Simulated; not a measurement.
## Simulated STM of F-SnSn-F chair, 2 layers, AB

Wanted: filled- and empty-state images of F-SnSn-F chair, 2 layers, AB.

Calculated with an electronic-structure code; plane-wave DFT, PBE-D3(BJ), built-in PAW, in the first sound run; inputs show where later runs differ.

## (1) Starting point

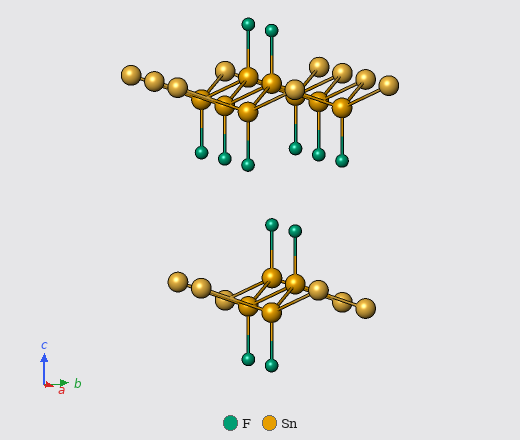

The cell as given, from the side, with the c axis up (fluorine teal, tin orange). 2×1×1 cells are drawn. Some periodic images of atoms are drawn too.

The cell holds 8 atoms: 4 F and 4 Sn. Its edges and angles: a = 4.587 Å, b = 4.587 Å, c = 55.793 Å, α = 90.0°, β = 90.0°, γ = 120.0°. Vacuum lies along c.

## (2) Relaxation

The starting cell is a guess, so the in-plane lattice and the atoms are relaxed first, with the slab cut off from its images along the normal.

File input.yaml:

```yaml
crystal:
  lattice:
    - [4.587, 0.0, 0.0]
    - [-2.2935, 3.9724585272, 0.0]
    - [0.0, 0.0, 55.7933333359]
  atoms:
    - { symbol: F, position: [0.6666666667, 0.3333333333, 0.3889353567] }
    - { symbol: Sn, position: [0.6666666667, 0.3333333333, 0.4240650018] }
    - { symbol: Sn, position: [0.3333333333, 0.6666666667, 0.4406739157] }
    - { symbol: F, position: [0.3333333333, 0.6666666667, 0.4758035608] }
    - { symbol: F, position: [0.0, 0.0, 0.5241964392] }
    - { symbol: Sn, position: [0.0, 0.0, 0.5593260843] }
    - { symbol: Sn, position: [0.6666666667, 0.3333333333, 0.5759349982] }
    - { symbol: F, position: [0.6666666667, 0.3333333333, 0.6110646433] }
  periodic: [true, true, false]
kpoints:
  mp_grid: { grid: [7, 7, 1] }
hamiltonian:
  xc: pbe
  dispersion: d3bj
scf:
  occupations: { method: fermi_dirac, width: 0.05 }
  convergence: { dr2_threshold: 1.0e-09 }
relax:
  f_tol: 0.015
  max_steps: 90
  cell: {}
output:
  write_potential: true
  write_density: true
  volumetric_format: npy
```

Run with:

```bash
$ dft run input.yaml --threads 4 --pin off --max-ram 12288MiB --backend cpu --events-out ev --progress --plain --runs-dir out
```

Numbers of over 12 decimals in the logs are rounded to 6 here.

Output:

```text
Warning: relax.cell: scf.convergence.dr2_threshold = 1e-9 eV is looser than the 1.59533721962e-10 eV advised for a relaxation that steers and ends on the stress (1e-10 eV for each atom of the cell: 8, times the square of relax.cell.stress_2d_tol = 0.05 N/m over 22.4 Å (the atoms' height at the walk's start and 5 Å past either face), 2.233e-2 GPa, over a crystal's default 0.05). What an SCF threshold leaves in a stress goes as its square root, and in the free energy as the threshold itself, and one threshold admits the most on a small cell: [figures from the program's tests cut] Set scf.convergence.dr2_threshold to 1.59533721962e-10 eV or tighter. [rest of the remark cut]
Engine: dft, aarch64-unknown-linux-gnu
Pseudopotentials: kind: paw
Pseudopotential: F, paw, valence charge 7, recommended cutoff 420 eV (normal), F.paw
Pseudopotential: Sn, paw, valence charge 14, recommended cutoff 420 eV (normal), Sn.paw
Functional definition: PBE
  parameter kappa = 0.804
  parameter beta = 0.066725
  exchange = pbe_x(kappa = kappa, mu = beta*pi^2/3)
  correlation = pbe_c(beta = beta)
Crystal: 8 atoms, lattice volume = 1016.648 Å³
Basis set: ecut = 420 eV, 20029 PW (Γ), exchange–correlation on 64×64×750 points (8 copies of the dense FFT grid, shifted against one another)
Bands: 51, of which v1, the nominal top of the filled ones, is band 42 counted from 1 (41 counted from 0)
Symmetry: 12 space group operations
Space group: P-3m1 (ITA 164), of the structure as read, at distance tolerance 1.0e-4 Å
k-points: 8 of 49
Non-local potential: F, projectors of the file, l = 0: 2, l = 1: 2, l = 2: 1
Non-local potential: Sn, projectors of the file, l = 0: 2, l = 1: 2, l = 2: 2, l = 3: 2
PAW form: soft (Blöchl's): semilocal exchange-correlation on the pseudo side does not see the compensation charge
PAW one-centre angular grid: F, 110 points (default); XC on 64 Gauss nodes
PAW one-centre angular grid: Sn, 590 points (default); XC on 64 Gauss nodes
Initial density: superposition of atomic densities (neutral atoms: chi_scale 0, normalization atom), corrected by the library's trained network
Initial wavefunctions: pseudopotential atomic-orbital guess
Functional: x = pbe(κ = 0.804, μ = 0.219515), c = pbe(β = 0.066725)
SCF iter   1: F=—  HF=-27330.074868 eV  |F-HF|=—  |Δ(HF+E_count)|=         —  Δρ=3.04e-3  dr2=1.85e-1  ethr=1.77e-3  ⟨swp⟩=16.6  Hψ=2532  notcnv=0  defer=3
preconditioner: auto → LDOS  [insulator: Δε(μ)=0.224 eV  Ē_g=7.818 eV  σ=0.050 eV  W_gap=0.79  n_scr=120 (ndim 8)  ℏωp=7.0 eV  f_vac=0.781  D(μ)=0.34/eV (n_scr^D=4)  ε∞_Penn≈1.8  β→1.0]
SCF iter   2: F=—  HF=-27330.105994 eV  |F-HF|=—  |Δ(HF+E_count)|=   3.11e-2  Δρ=5.74e-3  dr2=3.50e-1  ethr=2.20e-4  ⟨swp⟩=4.1  Hψ=1078  notcnv=0  defer=24
SCF iter   3: F=—  HF=-27330.022239 eV  |F-HF|=—  |Δ(HF+E_count)|=   8.38e-2  Δρ=5.40e-4  dr2=1.91e-3  ethr=2.20e-4  ⟨swp⟩=3.6  Hψ=964  notcnv=0  defer=24
SCF iter   4: F=—  HF=-27330.021354 eV  |F-HF|=—  |Δ(HF+E_count)|=   8.84e-4  Δρ=1.75e-4  dr2=2.89e-4  ethr=2.28e-6  ⟨swp⟩=3.5  Hψ=970  notcnv=0  defer=24
SCF iter   5: F=—  HF=-27330.021357 eV  |F-HF|=—  |Δ(HF+E_count)|=   2.34e-6  Δρ=6.74e-5  dr2=5.39e-5  ethr=3.45e-7  ⟨swp⟩=2.9  Hψ=806  notcnv=0  defer=24
SCF iter   6: F=—  HF=-27330.021318 eV  |F-HF|=—  |Δ(HF+E_count)|=   3.83e-5  Δρ=1.98e-5  dr2=4.80e-6  ethr=6.42e-8  ⟨swp⟩=3.0  Hψ=835  notcnv=0  defer=24
SCF iter   7: F=—  HF=-27330.021394 eV  |F-HF|=—  |Δ(HF+E_count)|=   7.51e-5  Δρ=5.96e-6  dr2=2.30e-7  ethr=5.72e-9  ⟨swp⟩=3.1  Hψ=772  notcnv=0  defer=24
SCF iter   8: F=—  HF=-27330.021394 eV  |F-HF|=—  |Δ(HF+E_count)|=   7.79e-7  Δρ=2.47e-6  dr2=4.41e-8  ethr=2.74e-10  ⟨swp⟩=3.4  Hψ=888  notcnv=0  defer=24
SCF iter   9: F=—  HF=-27330.021394 eV  |F-HF|=—  |Δ(HF+E_count)|=   5.22e-8  Δρ=8.52e-7  dr2=5.82e-9  ethr=5.24e-11  ⟨swp⟩=3.4  Hψ=856  notcnv=0  defer=24
SCF iter  10: F=-27330.021394 eV  HF=-27330.021394 eV  |F-HF|=1.25e-9  |Δ(HF+E_count)|=   1.13e-9  Δρ=2.15e-7  dr2=2.42e-10  ethr=1.19e-12  ⟨swp⟩=12.4  Hψ=3170  notcnv=0
SCF 1 converged in 10 iterations: F = -27330.021394 eV  dr2 = 2.42e-10
  greatest PAW one-centre occupation: 0.992 electrons in one spin orbital (limit 2), on the Sn atom at site 5 (counted from 0), in its partial waves of l = 2
relax step   1: F+E_penalty+E_count = -27330.02139435 eV  Δ(F+E_penalty+E_count) = +0.000e0 eV  max|allowed force component| = 2.588e-1 eV/Å  Δτ_max = 0.0000 Å  P = +4.737 N/m  Ω = 1016.648 Å³  fix = [c, alpha, beta]  reactions: c +0.000 N/m  (10 SCF iters, accepted)
Crystal: 8 atoms, lattice volume = 1080.814 Å³
Basis set: ecut = 420 eV, 21013 PW (Γ), exchange–correlation on 64×64×750 points (8 copies of the dense FFT grid, shifted against one another)
Initial density: handed on by an earlier stage of this run
Initial wavefunctions: those handed on with the density
iter 1 solved again at ethr=8.06e-4 eV; its pass at ethr=3.10e-3 eV (dr2=6.77e-1 eV) is discarded
SCF iter   1: F=—  HF=-27330.538125 eV  |F-HF|=—  |Δ(HF+E_count)|=         —  Δρ=1.34e-2  dr2=6.74e-1  ethr=8.06e-4  ⟨swp⟩=2.4  Hψ=2842  notcnv=0
preconditioner: auto → LDOS  [insulator: Δε(μ)=1.194 eV  Ē_g=17.015 eV  σ=0.050 eV  W_gap=0.58  n_scr=132 (ndim 8)  ℏωp=9.8 eV  f_vac=0.801  D(μ)=1.03/eV (n_scr^D=6)  ε∞_Penn≈1.3  β→1.0]
SCF iter   2: F=—  HF=-27330.543472 eV  |F-HF|=—  |Δ(HF+E_count)|=   5.35e-3  Δρ=9.12e-3  dr2=5.57e-1  ethr=8.03e-4  ⟨swp⟩=5.0  Hψ=922  notcnv=0  defer=1
SCF iter   3: F=—  HF=-27330.404795 eV  |F-HF|=—  |Δ(HF+E_count)|=   1.39e-1  Δρ=3.55e-3  dr2=8.25e-2  ethr=6.63e-4  ⟨swp⟩=3.6  Hψ=1003  notcnv=0  defer=22
SCF iter   4: F=—  HF=-27330.384558 eV  |F-HF|=—  |Δ(HF+E_count)|=   2.02e-2  Δρ=4.31e-4  dr2=1.23e-3  ethr=9.82e-5  ⟨swp⟩=3.0  Hψ=886  notcnv=0  defer=22
SCF iter   5: F=—  HF=-27330.384365 eV  |F-HF|=—  |Δ(HF+E_count)|=   1.93e-4  Δρ=9.62e-5  dr2=4.59e-5  ethr=1.47e-6  ⟨swp⟩=3.8  Hψ=920  notcnv=0  defer=22
SCF iter   6: F=—  HF=-27330.384370 eV  |F-HF|=—  |Δ(HF+E_count)|=   4.56e-6  Δρ=1.95e-5  dr2=2.34e-6  ethr=5.46e-8  ⟨swp⟩=3.0  Hψ=836  notcnv=0  defer=22
SCF iter   7: F=—  HF=-27330.384442 eV  |F-HF|=—  |Δ(HF+E_count)|=   7.27e-5  Δρ=8.14e-6  dr2=6.14e-7  ethr=2.78e-9  ⟨swp⟩=3.0  Hψ=893  notcnv=0  defer=22
SCF iter   8: F=—  HF=-27330.384442 eV  |F-HF|=—  |Δ(HF+E_count)|=   7.45e-8  Δρ=2.08e-6  dr2=3.53e-8  ethr=7.31e-10  ⟨swp⟩=3.6  Hψ=889  notcnv=0  defer=22
SCF iter   9: F=—  HF=-27330.384442 eV  |F-HF|=—  |Δ(HF+E_count)|=   6.58e-8  Δρ=7.39e-7  dr2=3.96e-9  ethr=4.20e-11  ⟨swp⟩=3.1  Hψ=842  notcnv=0  defer=22
[...]
relax step  18: F+E_penalty+E_count = -27331.54541772 eV  Δ(F+E_penalty+E_count) = -1.249e-1 eV  max|allowed force component| = 3.078e-3 eV/Å  Δτ_max = 0.0000 Å  P = +1.158 N/m  Ω = 1157.431 Å³  fix = [c, alpha, beta]  reactions: c +0.000 N/m  stress off target by 1.16e0 N/m on what of the cell is left free  SCF on the basis re-selected at this cell (its energy is not comparable with the rows above)  (7 SCF iters)
relax step  19: F+E_penalty+E_count = -27331.55827122 eV  Δ(F+E_penalty+E_count) = -1.285e-2 eV  max|allowed force component| = 1.843e-2 eV/Å  Δτ_max = 0.0296 Å  P = +0.265 N/m  Ω = 1186.084 Å³  energy of the carried Pulay correction = -1.001e-2 eV  fix = [c, alpha, beta]  reactions: c +0.000 N/m  (8 SCF iters, accepted)
relax step  20: F+E_penalty+E_count = -27331.55650035 eV  Δ(F+E_penalty+E_count) = +1.771e-3 eV  max|allowed force component| = 1.061e-2 eV/Å  Δτ_max = 0.0175 Å  P = +0.027 N/m  Ω = 1195.265 Å³  energy of the carried Pulay correction = -1.368e-2 eV  fix = [c, alpha, beta]  reactions: c +0.000 N/m  (8 SCF iters, accepted)
relax step  21: F+E_penalty+E_count = -27331.57131260 eV  Δ(F+E_penalty+E_count) = -1.481e-2 eV  max|allowed force component| = 1.042e-2 eV/Å  Δτ_max = 0.0000 Å  P = +0.085 N/m  Ω = 1195.265 Å³  fix = [c, alpha, beta]  reactions: c +0.000 N/m  stress off target by 8.55e-2 N/m on what of the cell is left free  SCF on the basis re-selected at this cell (its energy is not comparable with the rows above)  (6 SCF iters)
relax step  22: F+E_penalty+E_count = -27331.57016583 eV  Δ(F+E_penalty+E_count) = +1.147e-3 eV  max|allowed force component| = 7.677e-3 eV/Å  Δτ_max = 0.0147 Å  P = +0.004 N/m  Ω = 1199.636 Å³  energy of the carried Pulay correction = -1.349e-3 eV  fix = [c, alpha, beta]  reactions: c +0.000 N/m  (8 SCF iters, accepted)
iter 1 solved again at ethr=4.33e-7 eV; its pass at ethr=3.10e-3 eV (dr2=3.64e-4 eV) is discarded
SCF iter   1: F=—  HF=-27331.571474 eV  |F-HF|=—  |Δ(HF+E_count)|=         —  Δρ=1.52e-5  dr2=4.63e-7  ethr=4.33e-7  ⟨swp⟩=6.0  Hψ=4101  notcnv=0  defer=1
eigensolver tolerance schedule: the retry pair's looser diagonalisation over-reported the residual by 784.55 of it (diagonalisation noise at 0.12 of the residual, at the tolerance the schedule requests for it); recorded, not acted on — ethr = c·dr2/N_el stays at c = 1.0e-1
preconditioner: auto → LDOS  [insulator: Δε(μ)=0.128 eV  Ē_g=17.879 eV  σ=0.050 eV  W_gap=0.51  n_scr=132 (ndim 8)  ℏωp=9.8 eV  f_vac=0.833  D(μ)=0.95/eV (n_scr^D=6)  ε∞_Penn≈1.3  β→1.0]
SCF iter   2: F=—  HF=-27331.571527 eV  |F-HF|=—  |Δ(HF+E_count)|=   5.32e-5  Δρ=1.34e-5  dr2=1.43e-6  ethr=5.52e-10  ⟨swp⟩=5.0  Hψ=1370  notcnv=0
SCF iter   3: F=—  HF=-27331.571527 eV  |F-HF|=—  |Δ(HF+E_count)|=   2.05e-7  Δρ=3.35e-6  dr2=6.02e-8  ethr=5.52e-10  ⟨swp⟩=2.8  Hψ=761  notcnv=0
SCF iter   4: F=—  HF=-27331.571526 eV  |F-HF|=—  |Δ(HF+E_count)|=   3.63e-7  Δρ=1.38e-6  dr2=9.50e-9  ethr=7.16e-11  ⟨swp⟩=3.0  Hψ=824  notcnv=0
SCF iter   5: F=—  HF=-27331.571527 eV  |F-HF|=—  |Δ(HF+E_count)|=   4.94e-7  Δρ=4.88e-7  dr2=2.20e-9  ethr=1.13e-11  ⟨swp⟩=3.0  Hψ=851  notcnv=0
SCF iter   6: F=-27331.571527 eV  HF=-27331.571527 eV  |F-HF|=9.69e-9  |Δ(HF+E_count)|=   2.81e-8  Δρ=5.79e-8  dr2=3.52e-11  ethr=1.19e-12  ⟨swp⟩=31.1  Hψ=3694  notcnv=0
SCF 23 converged in 6 iterations: F = -27331.571527 eV  dr2 = 3.52e-11
relax step  23: F+E_penalty+E_count = -27331.57152693 eV  Δ(F+E_penalty+E_count) = -1.361e-3 eV  max|allowed force component| = 7.738e-3 eV/Å  Δτ_max = 0.0000 Å  P = +0.009 N/m  Ω = 1199.636 Å³  fix = [c, alpha, beta]  reactions: c +0.000 N/m  stress off target by 9.34e-3 N/m on what of the cell is left free  SCF on the basis re-selected at this cell (its energy is not comparable with the rows above)  (6 SCF iters)
basis re-selected at this cell: Δ(F+E_penalty+E_count) = -1.361e-3 eV, ΔP = +0.005 N/m vs the last step (what re-selecting the basis moved, of the pressure what is left beyond the Pulay correction that the steps carried, after the strain that the cell walked since its last selection, with what the two solves' SCF thresholds leave and, on support functions, any second-order correction that the steps lacked; it is no m [...]
WARN: The output density's exchange-correlation potential varies sharply where the density is thin. Do not read a vacuum level from v_tot or v_xc, or from such a field of the output density. On a cell that repeats whose density bears no net charge and no dipole along the vacuum's axis use v_es (v_loc + v_h of the components); under efield.dipole_correction with no amplitude use v_es + v_field, which holds any externa [...]
SCF converged after 6 iterations
Free energy (F): -27331.571527 eV
Harris-Foulkes:  -27331.571527 eV  (|F-HF|=9.69e-9)
Internal energy: -27331.563574 eV  (E = F + TS)
E sigma→0 (E₀):  -27331.567550 eV
Entropy (-TS):   -0.007953 eV (-0.994 meV/atom)
Fermi energy:    -6.927565 eV
--- Per-component energies (eV) ---
  E_band       = -1760.188643
  E_kinetic    = 1567.696225
  E_local      = -340941.656963  (includes V_loc(G=0)·N_el)
  E_nonlocal   = 165.438899
  E_hartree    = 169963.459311
  E_xc         = -1844.817507
  E_vxc        = -787.122311  (∫ρ·V_xc dr)
  E_paw        = -17351.123662  (= ΣΔE_a)
  E_vpaw       = -1691.470505  (= ΣTr[D̂ρ^β])
  E_aug_tail   = 0.008184  (compensation charges beyond the density's cutoff)
  E_ewald      = 161110.450970
  E_disp       = -1.019030  (pairwise vdW)
  E_smearing   = -0.007953  (= −TS)
  E_closure    = 0.000000  (closes the sum)
  Σ components = -27331.571527   (vs F -27331.571527, Δ=0.00e0)
--- Forces (eV/Å), atoms counted from 1 ---
  atom   1  F      0.00000000    -0.00000000    -0.00551186
  atom   2  Sn     0.00000000     0.00000000    -0.00615076
  atom   3  Sn     0.00000000     0.00000000     0.00773833
  atom   4  F      0.00000000    -0.00000000     0.00588139
  atom   5  F      0.00000000     0.00000000    -0.00588139
  atom   6  Sn     0.00000000    -0.00000000    -0.00773833
  atom   7  Sn     0.00000000    -0.00000000     0.00615076
  atom   8  F     -0.00000000    -0.00000000     0.00551186
  max |Σ_I F_I| component: 2.02e-17 eV/Å
--- 2D stress c σ (N/m, compression-positive) ---
        0.009340      -0.000000       0.000000
       -0.000000       0.009340      -0.000000
        0.000000      -0.000000       0.000000
  P = ½ c Tr σ = 0.0093 N/m
--- Band table (eV; the first three rows and the last of 8) ---
  k-point 0: bands = [... 38 lower, -8.0384, -7.6182, -7.0754, -7.0754, -6.9040, -6.9040, -5.6529, -4.4675, ... 5 higher]
  k-point 1: bands = [... 38 lower, -8.8791, -8.6789, -7.2743, -7.0323, -6.2179, -5.8564, -5.3503, -4.3775, ... 5 higher]
  k-point 2: bands = [... 38 lower, -9.6088, -9.5854, -7.6145, -7.2738, -5.5644, -5.3196, -4.8187, -3.9247, ... 5 higher]
  k-point 7: bands = [... 38 lower, -10.0044, -10.0006, -8.2433, -8.1756, -4.1881, -3.4632, -3.4113, -3.3414, ... 5 higher]
  the weakly bound empty levels are not read free of the cell's end (no_gap_told)
--- Relaxed structure (20 steps of the walk, 19 accepted, 3 SCFs on fresh bases) ---
  F+E_penalty+E_count = -27331.57152693 eV   max|allowed force component| = 7.738e-3 eV/Å   (the final SCF, on the basis selected at the relaxed cell)
  cell:  # Å, volume = 1199.6360 Å³
    - [4.982741, 0, 0]
    - [-2.491370, 4.315180, 0]
    - [0, 0, 55.7933333359]
  atoms:
    - { symbol: F, position: [0.666667, 0.333333, 0.425776] }
    - { symbol: Sn, position: [0.666667, 0.333333, 0.460987] }
    - { symbol: Sn, position: [0.333333, 0.666667, 0.469948] }
    - { symbol: F, position: [0.333333, 0.666667, 0.506554] }
    - { symbol: F, position: [2.3129646340972153e-18, 1.3877787809430047e-17, 0.493446] }
    - { symbol: Sn, position: [2.3129646340972137e-18, 1.387778780943004e-17, 0.530052] }
    - { symbol: Sn, position: [0.666667, 0.333333, 0.539013] }
    - { symbol: F, position: [0.666667, 0.333333, 0.574224] }
```

Elapsed: 3.6 min, on 4 threads of Arm Neoverse V1, shared host; peak memory 2 GiB; 14 min of CPU time.

Relaxation path (22 of 23):

```
step  energy less that of the first step (eV)  largest force component (eV/Å)  volume (Å³)
   1                                   0.0000                          0.2588      1016.65
   2                                  -0.3630                          0.1517      1080.81
   3                                  -0.4698                          0.0852      1181.59
   4                                  -0.5063                          0.0536      1157.22
   5                                  -0.5090                          0.0428      1156.89
   6                                  -0.5428                          0.0383      1145.23
   7                                  -0.5853                          0.0546      1143.61
   8                                  -0.6445                          0.0547      1149.91
   9                                  -0.7009                          0.3142      1164.48
  10                                  -0.8122                          0.3170      1157.00
  11                                  -0.9654                          0.4589      1154.56
  13                                  -1.3255                          0.6408      1149.30
  14                                  -1.3899                          0.2776      1154.93
  15                                  -1.2472                          0.6366      1204.65
  16                                  -1.3981                          0.0258      1160.12
  17                                  -1.3991                          0.0061      1157.43
 18*                                  -1.5240                          0.0031      1157.43
  19                                  -1.5369                          0.0184      1186.08
  20                                  -1.5351                          0.0106      1195.26
 21*                                  -1.5499                          0.0104      1195.26
  22                                  -1.5488                          0.0077      1199.64
 23*                                  -1.5501                          0.0077      1199.64
```

Relaxation steps marked * repeat the geometry before them on a plane-wave basis chosen anew for their cell, so energy and pressure can jump there. Other such steps can lie between the rows shown. Relaxation step 15 was tried and not accepted.

Forces are held to the 12 operations that the run works with; a distortion that breaks them can't arise in this run.

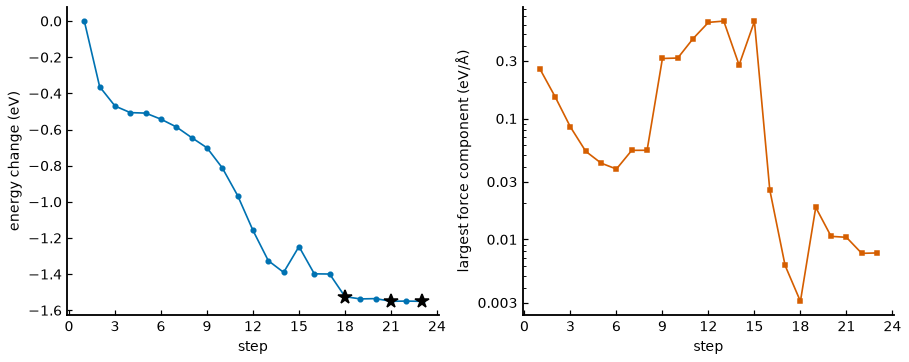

Energy and largest force along the relaxation. Stars mark steps on a basis chosen anew.

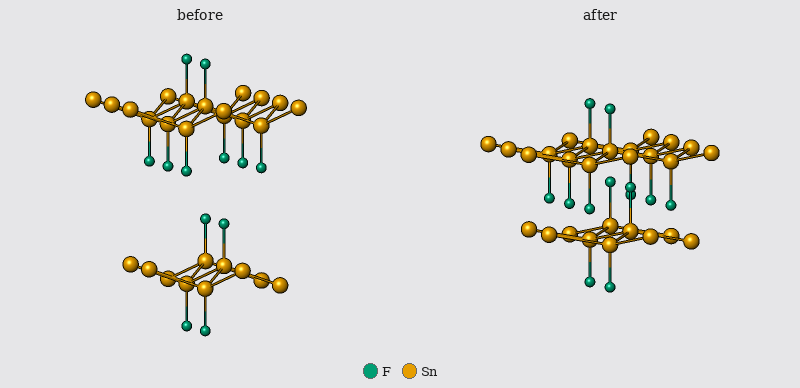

The structure before and after the relaxation, drawn at the same scale.

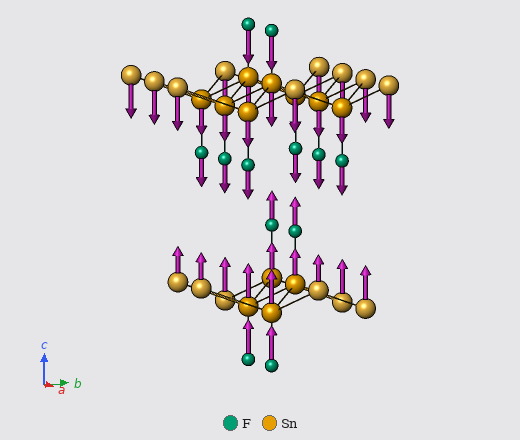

Displacements in the relaxation, scaled, measured against the changing cell; the longest in the cell stands for 2.06 Å. 2×1×1 cells are drawn. Some periodic images of atoms are drawn too.

```
cell as run  before  after  change
      a (Å)   4.587  4.983  +8.6 %
      b (Å)   4.587  4.983  +8.6 %
```

The atoms that moved most (Å, along periodic axes as changes of fractional coordinates times the final cell, across vacuum about the mean position):

| atom | dx | dy | dz | length |
| --- | --- | --- | --- | --- |
| Sn7 | 0.000 | 0.000 | -2.060 | 2.060 |
| Sn2 | 0.000 | 0.000 | 2.060 | 2.060 |
| F1 | 0.000 | 0.000 | 2.055 | 2.055 |
| F8 | 0.000 | 0.000 | -2.055 | 2.055 |
| F4 | 0.000 | 0.000 | 1.716 | 1.716 |
| F5 | 0.000 | 0.000 | -1.716 | 1.716 |
| Sn6 | 0.000 | 0.000 | -1.633 | 1.633 |
| Sn3 | 0.000 | 0.000 | 1.633 | 1.633 |

This step gave:

| Property | Result |
| --- | --- |
| energy at zero smearing | -27331.5676 eV |

The lattice constant a goes from 4.587 to 4.983 Å.

(Part 1 of 3 ends here.)

[Logs are printed without paths, hosts, clocks, repeated set-up lines and the standing remarks that a program may print on its own settings, such as how far it seeks lower states.]

[Hosts, paths, dates, database ids (printed as entryN), source tags and the programs' standing remarks are cut or masked in the printed files.]
